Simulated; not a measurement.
## Single-point calculation, with input and output: FeI3

- system: FeI3 (Pm-3m, 8 atoms in the cell)
- method: DFT, PBE, plane waves, PAW, Ueff = 3 eV on Fe d, spin-polarised

The structure was built on a prototype by a generator; it need not be a known phase. Figures and captions count atoms from 1; the log counts them from 0 in places.

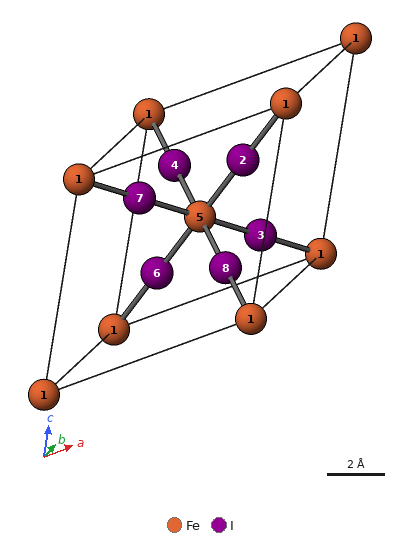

**Figure 1.** The structure as given in the input (ball-and-stick view of the reduced cell, seen slightly off an axis; atoms are numbered from 1 in the order of the input). An atom can appear more than once, as a periodic image.

**Results in brief**

| quantity | value |
| --- | --- |
| outcome | converged |
| space group (tolerance 0.01 Å) | Pm-3m (221) |
| electrons treated | 134 |
| free energy | −54035.2379 eV |
| Fermi energy | 4.007 eV |
| net moment of the cell | 0.00 μB |
| integrated absolute moment | 7.49 μB |
| pressure | 0.95 GPa |
| largest force (length of the vector) | under 0.001 eV/Å |
| hardware | 2 threads of Arm Neoverse V2, 24 GiB of memory available, shared host |
| wall time | 85 s (CPU time 2.8 min) |
| peak memory | 1.3 GiB |

**Notes**

Settings chosen away from the usual ones: kpoints.mp_grid.shift = [0.5, 0.5, 0.5], hamiltonian.hubbard = {"sites": [{"species": "Fe", "l": "d", "u_eff": 3.0}], "double_counting": "fll"}. Warnings of the run: the k-point mesh lowers the symmetry that the run can use.

**Input file**
```yaml
crystal:
  lattice:
    - [5.5237227137, 0.0, 5.5237227137]
    - [0.0, 5.5237227137, 5.5237227137]
    - [0.0, 0.0, 11.0474454274]
  atoms:
    - { symbol: Fe, position: [0.0, 0.0, 0.0], spin: 5.0 }
    - { symbol: I, position: [0.5, 0.0, 0.75] }
    - { symbol: I, position: [0.0, 0.0, 0.25] }
    - { symbol: I, position: [0.0, 0.5, 0.75] }
    - { symbol: Fe, position: [0.0, 0.0, 0.5], spin: -5.0 }
    - { symbol: I, position: [0.5, 0.0, 0.25] }
    - { symbol: I, position: [0.0, 0.0, 0.75] }
    - { symbol: I, position: [0.0, 0.5, 0.25] }
basis:
  ecutwfc: 420
  ecutrho_ratio: 4
kpoints:
  mp_grid: { grid: [6, 6, 3], shift: [0.5, 0.5, 0.5] }
hamiltonian:
  xc: pbe
  hubbard: { sites: [{ species: Fe, l: d, u_eff: 3.0 }], double_counting: fll }
scf:
  occupations: { method: gaussian, width: 0.05 }
output:
  forces: true
  stress: true
magnetization:
  spin_polarized: true
```

Launched with:
```bash
dft run input.yaml --threads 2 --pin off --max-ram 2662MiB --backend cpu --events-out ev --progress --plain --runs-dir out
```

**Log**
```
Warning: crystal.symmetry: narrowed to the stabiliser of the k-point mesh — unitary ops 48 → 16, anti-unitary 48 → 16; excluded 64 operations that carry a point of the 6×6×3 mesh (shift [0.5, 0.5, 0.5]) off the mesh (the run samples exactly the mesh kpoints.mp_grid names, as under crystal.symmetry.detect: false, and its converged state has the mesh's symmetry, not the crystal's; ε∞, the Born charges and the force constants of a linear response (`dielectric:` by the response, `phonons.method: dfpt`) are averaged over those of the crystal's operations that the state keeps within a tolerance, where `mesh_tensors`, `unaveraged_element` or `gamma_mean_max_change_ev_ang2` stands beside them; a row that `dielectric.field_direction` solves alone is averaged likewise, with nothing beside; a Γ-centred mesh of equal divisions is mapped onto itself by every operation and keeps the whole group, as does a half-shifted one under kpoints.further_shifts: images)
Warning: where an SCF of this run starts from atoms to list the orders of its open shells, Fe (site 0, from 0) starts with 4.00 μB on its 3d shell, in the place of the 5.00 μB that the deck gives it: its open shells can hold no more by Hund's first rule. To start from spheres of the given moment, type scf.initial_density.shell_occupations: []
Warning: where an SCF of this run starts from atoms to list the orders of its open shells, Fe (site 4, from 0) starts with -4.00 μB on its 3d shell, in the place of the -5.00 μB that the deck gives it: its open shells can hold no more by Hund's first rule. To start from spheres of the given moment, type scf.initial_density.shell_occupations: []
Fe: projections on atomic orbitals take those of the free atom [Ne] 3s2 3p6 3d6 4s2, of charge +0.00 (hamiltonian.pseudopotentials.projection_atoms); the dataset's partial waves leave at most 1.1e-6 of an orbital's norm unspanned inside its sphere
I: projections on atomic orbitals take those of the free atom [Kr] 4d10 5s2 5p5, of charge +0.00 (hamiltonian.pseudopotentials.projection_atoms); the dataset's partial waves leave at most 9.4e-6 of an orbital's norm unspanned inside its sphere
Engine: dft, aarch64-unknown-linux-gnu
Pseudopotentials: kind: paw
Pseudopotential: Fe, paw, valence charge 16, recommended cutoff 420 eV (normal), Fe.paw
Pseudopotential: I, paw, valence charge 17, recommended cutoff 420 eV (normal), I.paw
Functional definition: PBE
  parameter kappa = 0.804
  parameter beta = 0.06672455060314922
  exchange = pbe_x(kappa = kappa, mu = beta*pi^2/3)
  correlation = pbe_c(beta = beta)
Crystal: 8 atoms, lattice volume = 337.074 Å³
Basis set: ecut = 420 eV, 6615 PW (Γ), exchange–correlation on 108×108×150 points (8 copies of the dense FFT grid, shifted against one another)
Bands: 87, of which v1, the nominal top of the filled ones, is band 67 counted from 1 (66 counted from 0)
Symmetry: 16 space group operations
k-points: 16 of 108
Non-local potential: Fe, projectors of the file, l = 0: 3, l = 1: 2, l = 2: 3, l = 3: 1
Non-local potential: I, projectors of the file, l = 0: 2, l = 1: 2, l = 2: 2, l = 3: 2
PAW form: soft (Blöchl's): semilocal exchange-correlation on the pseudo side does not see the compensation charge
PAW one-centre angular grid: Fe, 590 points (default); XC on 64 Gauss nodes
PAW one-centre angular grid: I, 590 points (default); XC on 64 Gauss nodes
Initial density: superposition of atomic densities (chi_scale 0.1, normalization cell, long waves kept (reshape's long-wave potential 0.02 eV rms))
Starting moments: Σ|m| = 10 μB on 2 of 8 sites
Initial wavefunctions: pseudopotential atomic-orbital guess
Functional: x = pbe(κ = 0.804, μ = 0.2195149727645171), c = pbe(β = 0.06672455060314922)
the translation (0, 0, 0.5) carries every atom to within crystal.symmetry.tolerance of an atom of its element with the starting moment reversed, but both spin channels are solved: the dense FFT box has an odd point count along it
SCF iter   1: F=—  HF=-54040.970181 eV  |F-HF|=—  |Δ(HF+E_count)|=         —  Δρ=1.59e-1 (↑1.59e-1 ↓1.59e-1)  dr2=2.02e2  dr2_m=4.28e1  M=0.000 μB ∫|m|=2.141 μB  β_m=0.30  ethr=3.10e-3  ⟨swp⟩=7.7  Hψ=12467  notcnv=0  defer=82
preconditioner: auto → none  [metal: Δε(μ)=0.006 eV  Ē_g=10.179 eV  σ=0.050 eV  W_gap=0.07  n_scr=64 (ndim 8)  ℏωp=15.4 eV  f_vac=0.255  D(μ)=21.31/eV (n_scr^D=228)  sad-step TF]
SCF iter   2: F=—  HF=-54044.963948 eV  |F-HF|=—  |Δ(HF+E_count)|=    3.99e0  Δρ=7.19e-2 (↑7.19e-2 ↓7.19e-2)  dr2=5.36e1  dr2_m=9.17e-1  M=0.000 μB ∫|m|=9.105 μB  β_m=1.00  ethr=3.10e-3  ⟨swp⟩=5.0  Hψ=6752  notcnv=0  defer=380
preconditioner: auto → Resta (q_TF=auto, 2.339 Å⁻¹)  ε∞=3.3  [insulator: Δε(μ)=1.244 eV  Ē_g=10.056 eV  σ=0.050 eV  W_gap=1.00  n_scr=64 (ndim 8)  ℏωp=15.4 eV  f_vac=0.244  D(μ)=0.00/eV (n_scr^D=0)  ε∞_Penn≈3.3]
spin=Collinear: Resta preconditioning applied to the charge; magnetization (m = ρ↑ − ρ↓) channel mixes plain (no charge-response kernel on spin).
SCF iter   3: F=—  HF=-54037.074258 eV  |F-HF|=—  |Δ(HF+E_count)|=    7.89e0  Δρ=4.12e-2 (↑4.12e-2 ↓4.12e-2)  dr2=2.16e1  dr2_m=1.95e-1  M=0.000 μB ∫|m|=9.252 μB  β_m=1.00  ethr=3.10e-3  ⟨swp⟩=4.0  Hψ=5911  notcnv=0  defer=442
SCF iter   4: F=—  HF=-54034.134745 eV  |F-HF|=—  |Δ(HF+E_count)|=    2.94e0  Δρ=1.36e-2 (↑1.36e-2 ↓1.36e-2)  dr2=2.32e0  dr2_m=1.15e-1  M=0.000 μB ∫|m|=8.515 μB  β_m=0.30  ethr=3.10e-3  ⟨swp⟩=3.1  Hψ=5724  notcnv=0  defer=458
SCF iter   5: F=—  HF=-54034.773271 eV  |F-HF|=—  |Δ(HF+E_count)|=   6.39e-1  Δρ=4.59e-2 (↑4.58e-2 ↓4.59e-2)  dr2=1.48e1  dr2_m=3.96e0  M=-0.003 μB ∫|m|=6.346 μB  β_m=0.30  ethr=1.73e-3  ⟨swp⟩=3.1  Hψ=4266  notcnv=0  defer=446
SCF iter   6: F=—  HF=-54034.777355 eV  |F-HF|=—  |Δ(HF+E_count)|=   4.08e-3  Δρ=1.96e-2 (↑1.96e-2 ↓1.85e-2)  dr2=3.45e0  dr2_m=5.22e-1  M=0.023 μB ∫|m|=7.038 μB  β_m=1.00  ethr=1.73e-3  ⟨swp⟩=3.2  Hψ=3497  notcnv=0  defer=402
SCF iter   7: F=—  HF=-54034.755972 eV  |F-HF|=—  |Δ(HF+E_count)|=   2.14e-2  Δρ=1.18e-2 (↑1.18e-2 ↓1.05e-2)  dr2=9.33e-1  dr2_m=2.32e-1  M=-0.187 μB ∫|m|=7.389 μB  β_m=1.00  ethr=1.73e-3  ⟨swp⟩=2.7  Hψ=3498  notcnv=0  defer=378
SCF iter   8: F=—  HF=-54034.817000 eV  |F-HF|=—  |Δ(HF+E_count)|=   6.10e-2  Δρ=7.99e-3 (↑7.99e-3 ↓3.83e-3)  dr2=3.67e-1  dr2_m=4.69e-2  M=-0.115 μB ∫|m|=7.546 μB  β_m=1.00  ethr=6.96e-4  ⟨swp⟩=2.0  Hψ=2583  notcnv=0  defer=378
SCF iter   9: F=—  HF=-54034.891532 eV  |F-HF|=—  |Δ(HF+E_count)|=   7.45e-2  Δρ=6.68e-3 (↑4.58e-3 ↓6.68e-3)  dr2=5.37e-2  dr2_m=8.31e-2  M=0.080 μB ∫|m|=7.740 μB  β_m=1.00  ethr=2.74e-4  ⟨swp⟩=2.1  Hψ=2952  notcnv=0  defer=378
SCF iter  10: F=—  HF=-54034.965275 eV  |F-HF|=—  |Δ(HF+E_count)|=   7.37e-2  Δρ=3.13e-3 (↑2.58e-3 ↓3.13e-3)  dr2=1.80e-2  dr2_m=3.21e-3  M=0.031 μB ∫|m|=7.710 μB  β_m=0.30  ethr=4.01e-5  ⟨swp⟩=2.0  Hψ=5229  notcnv=0  defer=428
SCF iter  11: F=—  HF=-54035.068707 eV  |F-HF|=—  |Δ(HF+E_count)|=   1.03e-1  Δρ=8.34e-3 (↑8.34e-3 ↓2.56e-3)  dr2=4.50e-1  dr2_m=4.15e-2  M=-0.079 μB ∫|m|=7.915 μB  β_m=1.00  ethr=1.34e-5  ⟨swp⟩=2.2  Hψ=5033  notcnv=0  defer=451
SCF iter  12: F=—  HF=-54035.085204 eV  |F-HF|=—  |Δ(HF+E_count)|=   1.65e-2  Δρ=7.28e-3 (↑4.58e-3 ↓7.28e-3)  dr2=1.85e-1  dr2_m=6.58e-2  M=-0.056 μB ∫|m|=7.604 μB  β_m=0.30  ethr=1.34e-5  ⟨swp⟩=2.6  Hψ=4868  notcnv=0  defer=448
SCF iter  13: F=—  HF=-54035.226394 eV  |F-HF|=—  |Δ(HF+E_count)|=   1.41e-1  Δρ=1.69e-2 (↑1.69e-2 ↓4.25e-3)  dr2=1.44e0  dr2_m=2.38e-1  M=0.170 μB ∫|m|=7.313 μB  β_m=0.30  ethr=1.34e-5  ⟨swp⟩=2.5  Hψ=5486  notcnv=0  defer=456
SCF iter  14: F=—  HF=-54035.194471 eV  |F-HF|=—  |Δ(HF+E_count)|=   3.19e-2  Δρ=6.34e-3 (↑6.34e-3 ↓3.86e-3)  dr2=2.96e-1  dr2_m=3.41e-2  M=0.033 μB ∫|m|=7.422 μB  β_m=0.30  ethr=1.34e-5  ⟨swp⟩=2.7  Hψ=4936  notcnv=0  defer=460
SCF iter  15: F=—  HF=-54035.202207 eV  |F-HF|=—  |Δ(HF+E_count)|=   7.74e-3  Δρ=4.26e-3 (↑4.26e-3 ↓1.72e-3)  dr2=1.07e-1  dr2_m=1.20e-2  M=-0.047 μB ∫|m|=7.658 μB  β_m=1.00  ethr=1.34e-5  ⟨swp⟩=2.8  Hψ=5502  notcnv=0  defer=460
SCF iter  16: F=—  HF=-54035.208195 eV  |F-HF|=—  |Δ(HF+E_count)|=   5.99e-3  Δρ=2.46e-3 (↑1.32e-3 ↓2.46e-3)  dr2=2.23e-2  dr2_m=6.59e-3  M=-0.019 μB ∫|m|=7.564 μB  β_m=0.30  ethr=1.34e-5  ⟨swp⟩=2.2  Hψ=5114  notcnv=0  defer=460
Mixer restart at iter 16: flushing history
spin-set hold released at iteration 16 (site moments' squared step at or under half its running peak, from the soft ceiling on): the magnetisation degrees of freedom join the quasi-Newton model from the next iteration; the mixer history was flushed
SCF iter  17: F=—  HF=-54035.219616 eV  |F-HF|=—  |Δ(HF+E_count)|=   1.14e-2  Δρ=2.80e-3 (↑2.80e-3 ↓1.75e-3)  dr2=3.26e-2  dr2_m=1.03e-2  M=0.037 μB ∫|m|=7.575 μB  β_m=0.31  ethr=1.34e-5  ⟨swp⟩=2.0  Hψ=4861  notcnv=0  defer=460
SCF iter  18: F=—  HF=-54035.224308 eV  |F-HF|=—  |Δ(HF+E_count)|=   4.69e-3  Δρ=2.23e-3 (↑6.27e-4 ↓2.23e-3)  dr2=2.10e-2  dr2_m=3.70e-3  M=-0.021 μB ∫|m|=7.550 μB  β_m=0.06  ethr=1.34e-5  ⟨swp⟩=2.0  Hψ=4532  notcnv=0  defer=460
SCF iter  19: F=—  HF=-54035.226763 eV  |F-HF|=—  |Δ(HF+E_count)|=   2.45e-3  Δρ=1.21e-3 (↑1.21e-3 ↓1.12e-3)  dr2=1.68e-3  dr2_m=3.35e-3  M=0.001 μB ∫|m|=7.545 μB  β_m=0.13  ethr=1.34e-5  ⟨swp⟩=2.0  Hψ=2986  notcnv=0  defer=460
SCF iter  20: F=—  HF=-54035.235355 eV  |F-HF|=—  |Δ(HF+E_count)|=   8.59e-3  Δρ=7.07e-4 (↑6.17e-4 ↓7.07e-4)  dr2=4.18e-4  dr2_m=1.11e-3  M=0.001 μB ∫|m|=7.525 μB  β_m=0.28  ethr=1.25e-6  ⟨swp⟩=2.3  Hψ=4633  notcnv=0  defer=460
SCF iter  21: F=—  HF=-54035.237928 eV  |F-HF|=—  |Δ(HF+E_count)|=   2.57e-3  Δρ=1.63e-4 (↑1.63e-4 ↓1.31e-4)  dr2=1.46e-4  dr2_m=3.59e-5  M=0.002 μB ∫|m|=7.497 μB  β_m=0.41  ethr=3.12e-7  ⟨swp⟩=2.8  Hψ=5047  notcnv=0  defer=460
SCF iter  22: F=—  HF=-54035.237938 eV  |F-HF|=—  |Δ(HF+E_count)|=   1.06e-5  Δρ=9.23e-5 (↑6.75e-5 ↓9.23e-5)  dr2=4.44e-5  dr2_m=1.24e-5  M=-0.000 μB ∫|m|=7.491 μB  β_m=0.61  ethr=1.09e-7  ⟨swp⟩=2.1  Hψ=3986  notcnv=0  defer=460
SCF iter  23: F=—  HF=-54035.237944 eV  |F-HF|=—  |Δ(HF+E_count)|=   6.01e-6  Δρ=3.49e-5 (↑3.49e-5 ↓2.89e-5)  dr2=1.16e-5  dr2_m=5.96e-7  M=0.000 μB ∫|m|=7.491 μB  β_m=0.67  ethr=3.31e-8  ⟨swp⟩=1.9  Hψ=2556  notcnv=0  defer=460
SCF iter  24: F=—  HF=-54035.237945 eV  |F-HF|=—  |Δ(HF+E_count)|=   3.79e-7  Δρ=1.52e-5 (↑1.52e-5 ↓1.05e-5)  dr2=1.36e-6  dr2_m=1.97e-7  M=0.001 μB ∫|m|=7.490 μB  β_m=0.82  ethr=8.67e-9  ⟨swp⟩=2.0  Hψ=2943  notcnv=0  defer=460
SCF iter  25: F=—  HF=-54035.237945 eV  |F-HF|=—  |Δ(HF+E_count)|=   1.17e-7  Δρ=7.34e-6 (↑1.88e-6 ↓7.34e-6)  dr2=5.25e-8  dr2_m=5.04e-8  M=0.000 μB ∫|m|=7.490 μB  β_m=0.91  ethr=7.46e-11  ⟨swp⟩=3.0  Hψ=8727  notcnv=0
SCF iter  26: F=—  HF=-54035.237945 eV  |F-HF|=—  |Δ(HF+E_count)|=   3.57e-7  Δρ=9.38e-6 (↑9.38e-6 ↓7.90e-6)  dr2=7.73e-7  dr2_m=6.73e-8  M=0.000 μB ∫|m|=7.490 μB  β_m=0.95  ethr=3.91e-11  ⟨swp⟩=4.0  Hψ=8656  notcnv=0  recentre
SCF iter  27: F=—  HF=-54035.237945 eV  |F-HF|=—  |Δ(HF+E_count)|=   9.00e-8  Δρ=3.26e-6 (↑3.26e-6 ↓2.85e-6)  dr2=1.04e-7  dr2_m=5.71e-9  M=0.000 μB ∫|m|=7.490 μB  β_m=0.93  ethr=3.91e-11  ⟨swp⟩=2.9  Hψ=4575  notcnv=0  defer=460
SCF iter  28: F=-54035.237945 eV  HF=-54035.237945 eV  |F-HF|=1.34e-8  |Δ(HF+E_count)|=   1.31e-8  Δρ=1.50e-6 (↑1.50e-6 ↓6.89e-7)  dr2=1.59e-8  dr2_m=1.14e-9  M=0.000 μB ∫|m|=7.490 μB  ethr=3.91e-11  ⟨swp⟩=4.0  Hψ=7672  notcnv=0
SCF 1 converged in 28 iterations: F = -54035.237945 eV  dr2 = 1.59e-8
  greatest PAW one-centre occupation: 1.004 electrons in one spin orbital (limit 2), on the Fe atom at site 0 (counted from 0), in its partial waves of l = 1
```

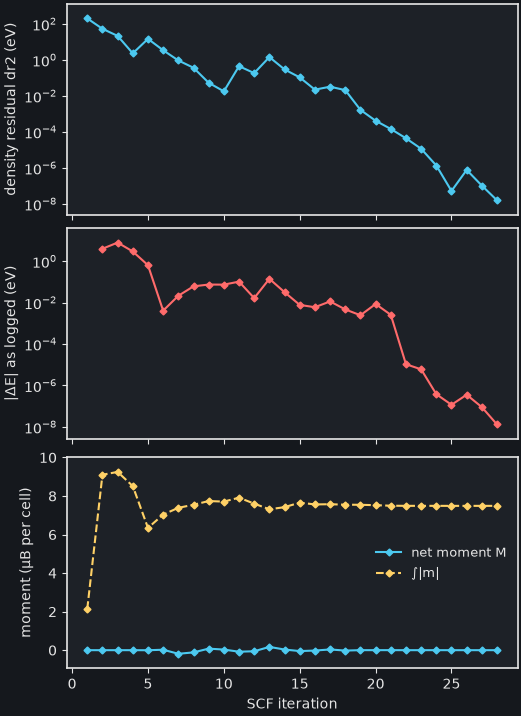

**Figure 2.** Convergence of the self-consistent field: density residual dr2, size of the energy change and magnetic moment against the SCF iteration. The residual falls unevenly and jumps up by a factor of two or more 4 times on the way down. The net moment starts and ends at 0.0 μB per cell.

```
SCF converged after 28 iterations
Magnetization: 0.0001 μB (67.0000 up, 67.0000 down)
Absolute magnetization: 7.4870 μB (∫|ρ↑−ρ↓|, with the PAW one-centre terms)
Spin contamination: 4.0427 ħ² per cell (⟨S²⟩ above its minimum at these occupations)
Per-site moments (μB) at R_I (Å): [(3.48837913071177, 1.139267809700625), (4.784670273144251e-6, 1.139267809700625), (-1.5499924255728751e-7, 1.139267809700625), (4.784670273448426e-6, 1.139267809700625), (-3.4883400053744427, 1.139267809700625), (4.784670272775668e-6, 1.139267809700625), (-1.5499924194809644e-7, 1.139267809700625), (4.784670273215542e-6, 1.139267809700625)]
Free energy (F): -54035.237945 eV
Harris-Foulkes:  -54035.237945 eV  (|F-HF|=1.34e-8)
Internal energy: -54035.234245 eV  (E = F + TS)
E sigma→0 (E₀):  -54035.236095 eV
Entropy (-TS):   -0.003700 eV (-0.462 meV/atom)
Fermi energy:    4.007002 eV
--- Per-component energies (eV) ---
  E_band       = -3393.219544
  E_kinetic    = 1810.877239
  E_local      = -22630.174558  (includes V_loc(G=0)·N_el)
  E_nonlocal   = -87.520494
  E_hartree    = 10848.090841
  E_xc         = -993.602328
  E_vxc        = -1060.690579  (∫ρ·V_xc dr)
  E_hubbard    = 2.189138  (on-site DFT+U / exact-exchange correction)
  E_vhub       = -14.734488  (the Hubbard potential's part of the band-sum identity)
  E_paw        = -31637.535214  (= ΣΔE_a)
  E_vpaw       = -3107.148570  (= ΣTr[D̂ρ^β])
  E_aug_tail   = 0.001567  (compensation charges beyond the density's cutoff)
  E_ewald      = -11347.560438
  E_smearing   = -0.003700  (= −TS)
  E_closure    = 0.000000  (closes the sum)
  Σ components = -54035.237945   (vs F -54035.237945, Δ=0.00e0)
--- Forces (eV/Å), atoms counted from 1 ---
  atom   1  Fe    -0.00000000     0.00000000     0.00000000
  atom   2  I      0.00001114     0.00000000     0.00000000
  atom   3  I      0.00000000     0.00000000    -0.00004119
  atom   4  I      0.00000000     0.00001114     0.00000000
  atom   5  Fe     0.00000000     0.00000000     0.00000000
  atom   6  I     -0.00001114     0.00000000     0.00000000
  atom   7  I      0.00000000     0.00000000     0.00004119
  atom   8  I      0.00000000    -0.00001114     0.00000000
  max |Σ_I F_I| component: 3.31e-24 eV/Å
--- Stress (GPa, compression-positive) ---
        1.003650       0.000000       0.000000
        0.000000       1.003650       0.000000
        0.000000       0.000000       0.846744
  P = ⅓ Tr σ = 0.9513 GPa (9.513 kbar)
Occupation matrices written to [file]
```

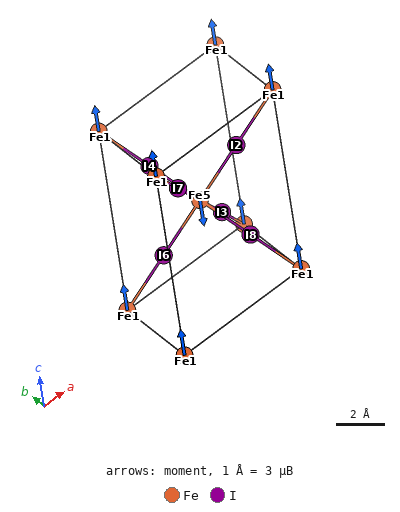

**Figure 3.** Magnetic moments of the sites as blue arrows (ball-and-stick view of the reduced cell, seen slightly off an axis; atoms are numbered from 1 in the order of the input); small moments hardly show. The run is collinear, so the axis drawn is arbitrary. Site moments: Fe1 (3.49 μB); Fe5 (−3.49 μB). They are counted near the atoms and needn't add up to the moment of the cell.
